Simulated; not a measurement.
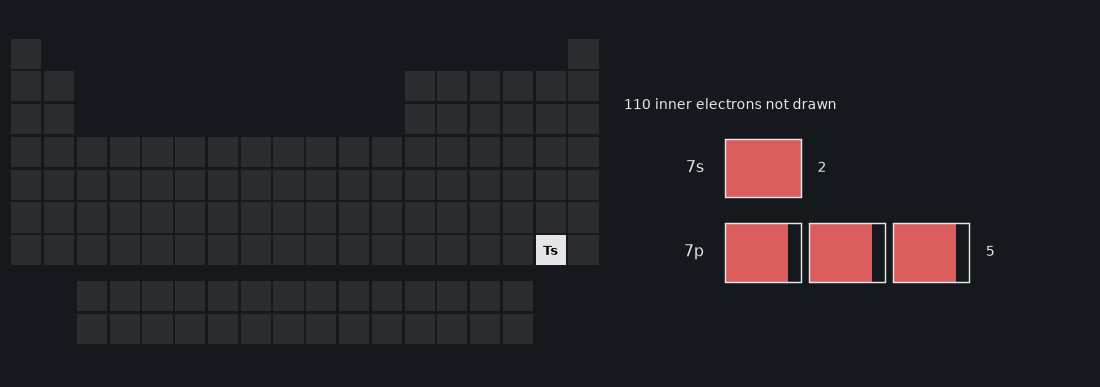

Figure 1. Left, the place of tennessine in the periodic table; right, the outer shells as the input fills them: a box for each of the 2l + 1 orbitals, shaded by the share of the shell that is filled, with the electron count at the right.

## Run report: Ts, atomic calculation

A free Ts atom in the configuration [Rn] 5f14 6d10 7s2 7p5 (high spin). Computed at this level: scalar-relativistic Kohn-Sham, LB94 model potential, spin-polarised, spherical densities, finite nucleus (the in-house radial solver).

Log:
```
1s      1   1.0000       -8009.55151834
2s      1   1.0000       -1670.18392046
2p      1   3.0000       -1210.45082142
3s      1   1.0000        -453.25019884
3p      1   3.0000        -331.52062912
3d      1   5.0000        -264.53839208
4s      1   1.0000        -133.08276158
4p      1   3.0000         -93.88807468
4d      1   5.0000         -68.48953236
4f      1   7.0000         -45.80781202
5s      1   1.0000         -36.57826558
5p      1   3.0000         -23.29936000
5d      1   5.0000         -13.90516457
5f      1   7.0000          -5.43582046
6s      1   1.0000          -7.89282025
6p      1   3.0000          -4.02536693
6d      1   5.0000          -1.34876149
7s      1   1.0000          -1.09781066
7p      1   3.0000          -0.38632231
1s      2   1.0000       -8009.55148150
2s      2   1.0000       -1670.18358239
2p      2   3.0000       -1210.45043773
3s      2   1.0000        -453.24986099
3p      2   3.0000        -331.52033276
3d      2   5.0000        -264.53813653
4s      2   1.0000        -133.08242847
4p      2   3.0000         -93.88781470
4d      2   5.0000         -68.48930805
4f      2   7.0000         -45.80758301
5s      2   1.0000         -36.57773145
5p      2   3.0000         -23.29892722
5d      2   5.0000         -13.90491053
5f      2   7.0000          -5.43554456
6s      2   1.0000          -7.89219495
6p      2   3.0000          -4.02523597
6d      2   5.0000          -1.35200871
7s      2   1.0000          -1.10407246
7p      2   2.0000          -0.38475335
Etot None
Ekin 73305.78629119824
Encl -143959.39310955035
Eh 18505.586674162063
Exc None
err 1.1016383213470898e-08
it 14
```

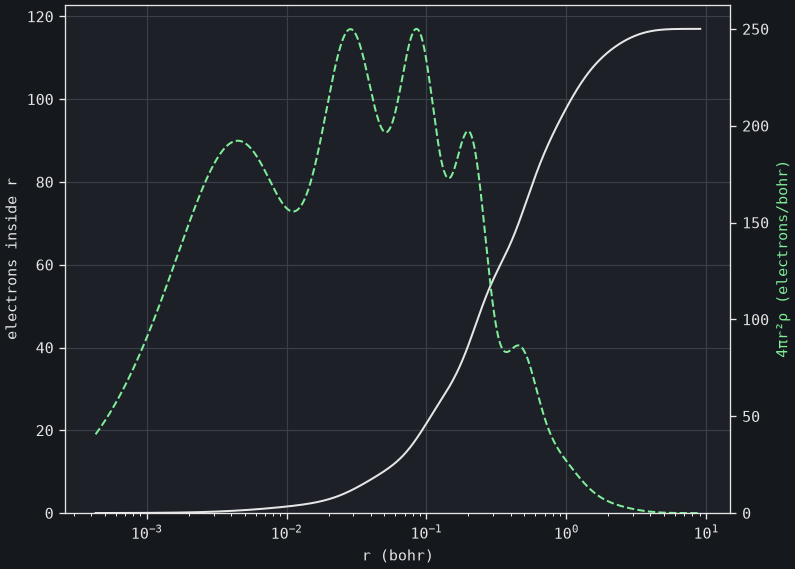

Figure 2. The number of electrons inside radius r (solid) and the radial density 4πr²ρ (dashed). The count levels off at 117 electrons. Half of them lie within 0.321 bohr, 90 % within 1.36 bohr and 99 % within 3.42 bohr. The radial density has minima at 0.0112, 0.0514, 0.144 and 0.374 bohr, where the count stands at 1.8, 10.4, 30.3 and 63.0; these part the shells that the density resolves.

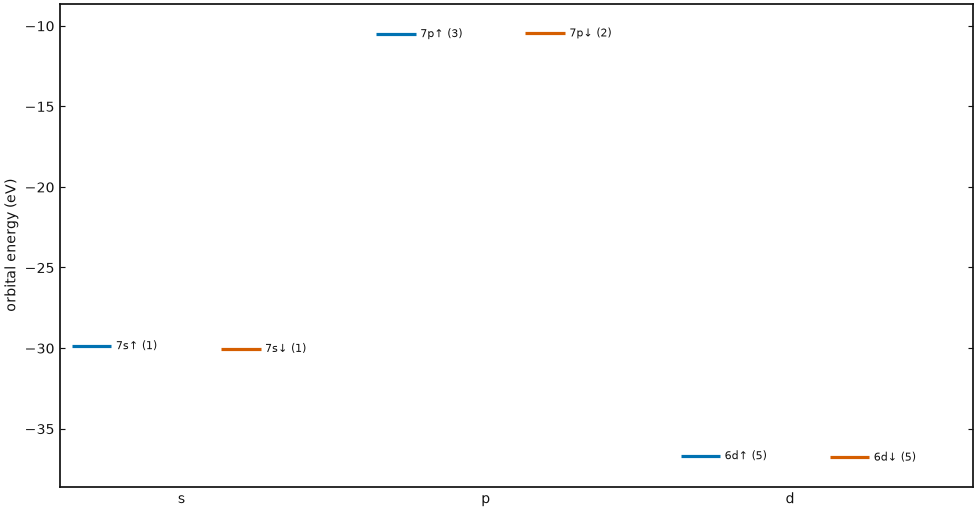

Figure 3. The outer levels are drawn (occupations in brackets, up spins at the left of each column and down spins at the right). The highest occupied level is 7p down at −10.5 eV. The highest 4 occupied levels, from the top down, are 7p down (−10.5 eV), 7p up (−10.5 eV), 7s up (−29.9 eV), 7s down (−30.0 eV). The largest exchange splitting (down less up) among the shells drawn in both spins is that of 7s, −0.170 eV.

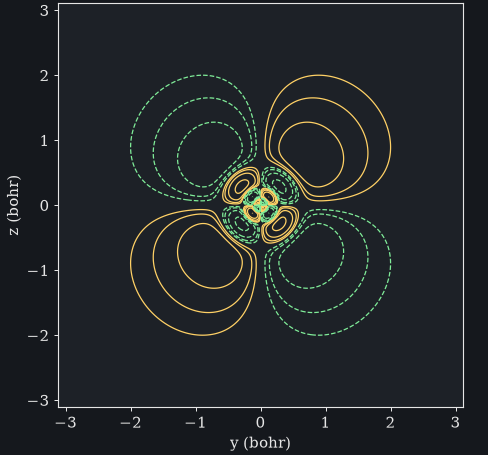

Figure 4. The 6d(yz) orbital of down spin. The radial function comes from the spherical calculation and is multiplied by a real spherical harmonic; the overall sign is chosen so that the largest lobe of P(r) is positive; at the scalar-relativistic level it is the large component. In the yz plane through the nucleus, contours of ψ are drawn, solid for positive and dashed for negative values, each about twice the one before. It has the nodal planes xy and xz and 3 radial nodes, at r = 0.111, 0.281 and 0.644 bohr. The outermost maximum of P² lies at 1.18 bohr, ⟨r⟩ = 1.34 bohr, 90 % of the charge lies within 1.95 bohr, and the eigenvalue is −36.8 eV, with 5 electrons in the shell for this spin.

The input:
```
Z 117
configuration [Rn] 5f14 6d10 7s2 7p5
relativity scalar-relativistic
functional lda,pw
spin polarised
nucleus finite rms 6.1289 fm
c 137.035999084
response adiabatic LDA kernel
```

Energies in input and log are in hartree, lengths in bohr (the nuclear radius in fm).

Results in brief:

```
                       quantity                      value
                        outcome                  converged
                 kinetic energy         73305.7863 hartree
        electron–nucleus energy       −143959.3931 hartree
                 Hartree energy         18505.5867 hartree
radius at density 0.001 e/bohr³                  4.77 bohr
                 SCF iterations                         14
                       hardware  1 CPU thread, shared host
                      wall time                        3 s
```
